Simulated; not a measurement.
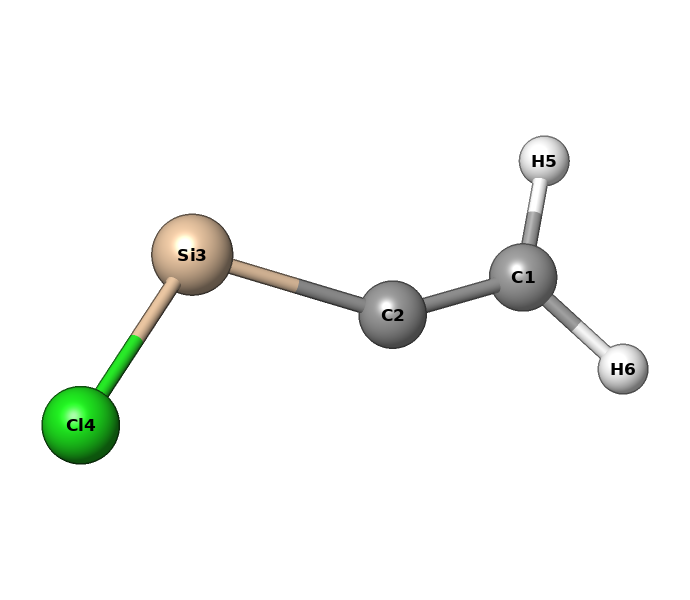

The atoms are numbered. Charge +1, singlet. The computed structure is the end point of a PBE-D4/def2-SVP optimisation. No frequency run is at hand to confirm it as a minimum.

Give these bond angles: C2–C1–H5, C2–C1–H6, H5–C1–H6, C1–C2–Si3, C2–Si3–Cl4.

| angle | degrees |
| --- | --- |
| C2–C1–H5 | 125.8 |
| C2–C1–H6 | 118.2 |
| H5–C1–H6 | 116.0 |
| C1–C2–Si3 | 148.3 |
| C2–Si3–Cl4 | 114.1 |

Timing: the calculation behind this (6 atoms in its input) needed 4.6 s (wall time) on 2 threads of Intel Xeon 6975P-C. The host was shared, so the time is rough. The program was a development build.
